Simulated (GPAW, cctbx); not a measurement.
# How the k-point mesh changes the density of YS

YS, cubic, space group Fm3̄m (No. 225), with a = 5.525 Å. Three structure factors of the conventional cell, by PBE in GPAW, with meshes from 3 × 3 × 3 to 6 × 6 × 6 at a cutoff of 450 eV. The cell and the atoms were relaxed with PBE first.

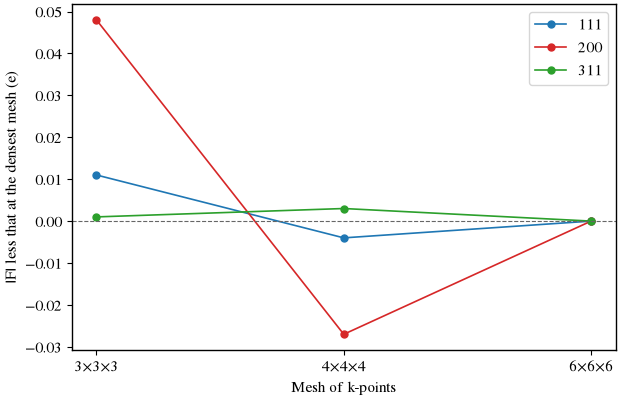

At 3 × 3 × 3 the worst of the three is off by 0.048 e from the last run. At 4 × 4 × 4, the last step before it, the difference is 0.027 e at most. Bonding changes these structure factors by 0.64, 0.46 and 0.35 e.

Unless a measurement is named, the values are calculated.

Wall times of the underlying runs (YS), on shared hosts:

| program | run | level | atoms | k-mesh | cutoff | hardware | runs | wall time |
| --- | --- | --- | --- | --- | --- | --- | --- | --- |
| GPAW | SCF and density | PBE | 2 | 6×6×6 | 450 eV | 4 MPI ranks of Arm Neoverse V2 | 1 | 4.4 s |
| cctbx | structure factors | – | – | – | – | 1 thread of Arm Neoverse V2 | 3 | 0.24 to 0.27 s each |
| GPAW | SCF and density | PBE | 2 | 4×4×4 | 450 eV | 4 MPI ranks of Arm Neoverse V2 | 1 | 3.9 s |
| GPAW | SCF and density | PBE | 2 | 3×3×3 | 450 eV | 4 MPI ranks of Arm Neoverse V2 | 1 | 3.9 s |

Each time is that of one step. Some steps read the files of earlier runs, which need not all be listed here.
